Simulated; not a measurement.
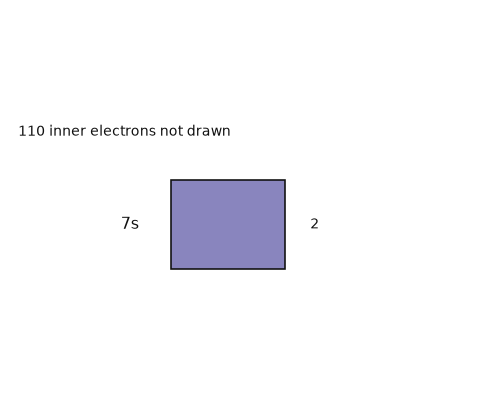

*The outer shells as the input fills them: a box for each of the 2l + 1 orbitals, shaded by the share of the shell that is filled, with the electron count at the right.*

## Atomic calculation for Cn

A free Cn atom in the configuration [Rn] 5f14 6d10 7s2. Computed at this level: scalar-relativistic Kohn-Sham, SCAN, spin-unpolarised, spherical densities, finite nucleus (the in-house radial solver).

### Input
```
Z 112
configuration [Rn] 5f14 6d10 7s2
relativity scalar-relativistic
functional scan,scan
spin unpolarised
nucleus finite rms 6.0716 fm
c 137.035999084
threshold 1e-13
max_iterations 99
```

Energies in input and log are in hartree, lengths in bohr (the nuclear radius in fm).

Launched within a batch (the task file carries these settings):
```bash
python <driver script> task.json out
```

### Log
```
1s      1   2.0000       -7067.99232972
2s      1   2.0000       -1440.36060332
2p      1   6.0000       -1082.03038524
3s      1   2.0000        -386.48502690
3p      1   6.0000        -290.69791535
3d      1  10.0000        -232.35129885
4s      1   2.0000        -110.51932458
4p      1   6.0000         -79.49302380
4d      1  10.0000         -57.19833972
4f      1  14.0000         -36.54514061
5s      1   2.0000         -28.50680551
5p      1   6.0000         -18.24112611
5d      1  10.0000         -10.11167358
5f      1  14.0000          -2.68678018
6s      1   2.0000          -4.95757070
6p      1   6.0000          -2.25289112
6d      1  10.0000          -0.30695231
7s      1   2.0000          -0.34974574
Etot -46916.14601284518
Ekin 62087.65005794041
Encl -125041.257459869
Eh 16721.033621485774
Exc -683.5722324023694
err 1.0620674621964208e-12
it 30
```

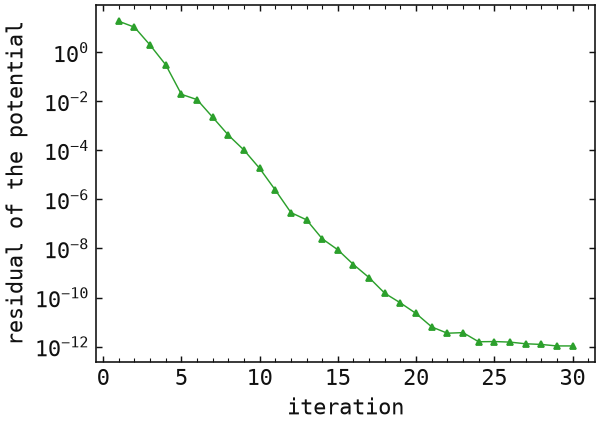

*Convergence: residual of the potential against the iteration.*

The residual falls almost steadily, with no more than small rises or pauses. It goes from 18 to 1.1×10⁻¹² in 30 steps.

### What the run reported

| quantity | value |
| --- | --- |
| outcome | converged |
| total energy | −46916.1460 hartree |
| kinetic energy | 62087.6501 hartree |
| electron–nucleus energy | −125041.2575 hartree |
| Hartree energy | 16721.0336 hartree |
| exchange–correlation energy | −683.572232 hartree |
| radius at density 0.001 e/bohr³ | 4.29 bohr |
| SCF iterations | 30 |
| hardware | 1 thread of Arm Neoverse V1, 23 GiB of memory available, shared host |

### What is odd here

A numerical setting was moved from its usual value: convergence threshold tolx = 1e-13. The program ran to the end, and its total energy equals that of the same run with the usual input (−46916.14601 hartree) within 10⁻⁵ hartree, so the oddity leaves no trace in it.

Time and hardware: of two timed runs behind this, the shorter took 0.18 s of wall time and the longer 0.29 s, on one thread of Arm Neoverse V1. The machines were shared with other jobs.
